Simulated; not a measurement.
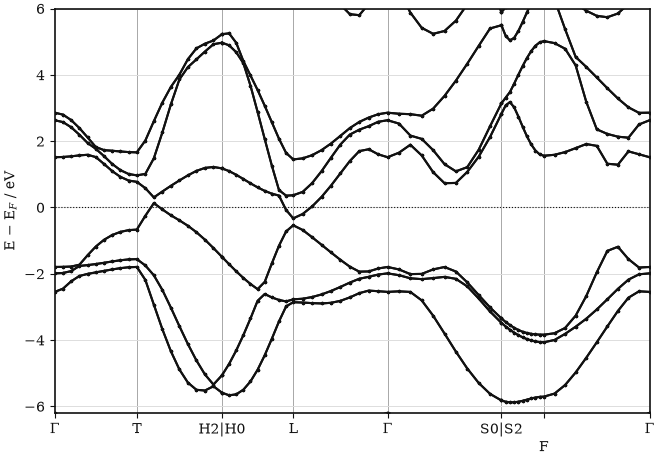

The picture comes from a calculation with the program.

Band structure. Energies are counted from the Fermi level.

**Which Bravais lattice do the labels of the path belong to?**

A rhombohedral lattice: the path Γ–T–H2|H0–L–Γ–S0|S2–F–Γ runs through the special points of its Brillouin zone.

Input of the run:

```
crystal:
  lattice:
    - [1.903363235, 1.098907276, 3.6281788429]
    - [-1.903363235, 1.098907276, 3.6281788429]
    - [0.0, -2.1978145523, 3.6281788428]
  atoms:
    - { symbol: As, position: [0.2259220355, 0.2259220355, 0.2259220355] }
    - { symbol: As, position: [0.7740779645, 0.7740779645, 0.7740779645] }
basis:
  ecutwfc: 600
  ecutrho_ratio: 5
kpoints:
  mp_grid: { grid: [14, 14, 14] }
  band_path:
    path:
      - [[0.0, 0.0, 0.0], [0.5, 0.5, 0.5], [0.77217531, 0.22782469, 0.5]]
      - [[0.5, -0.22782469, 0.22782469], [0.5, 0.0, 0.0], [0.0, 0.0, 0.0], [0.36391235, -0.36391235, 0.0]]
      - [[0.63608765, 0.0, 0.36391235], [0.5, 0.0, 0.5], [0.0, 0.0, 0.0]]
    npoints: 10
hamiltonian:
  xc: pbe
scf:
  occupations: { method: gaussian, width: 0.05 }
  n_extra_bands: 18
output:
  forces: true
  stress: true
  eigenvalues: true
  populations: true
  dos: { projected: true, de: 0.02, nscf_kmesh: { grid: [21, 21, 21] } }
  bader: false
magnetization:
  noncollinear: true
  spin_orbit: true
checkpoint:
  read: start.run
  write: ck
  compress: false
  write_wavefunctions: false
  write_every: 100000
```

**Metal, semiconductor or insulator?**

A metal: 4 spinor bands cross the Fermi level along this path (the two partners of a degenerate pair count as two).

**By band count a gap could open at this filling. What closes it?**

The last band that the electron count would fill rises to 0.13 eV above the Fermi level between T and H2, leaving holes there, and the next band dips to 0.33 eV below it at L, holding electrons: an overlap of 0.46 eV.

Timing: a run of the calculation behind this (2 atoms in its input, 2 SCF iterations) took 3.5 min of wall time on 4 threads (processor not recorded). The program was a development build.
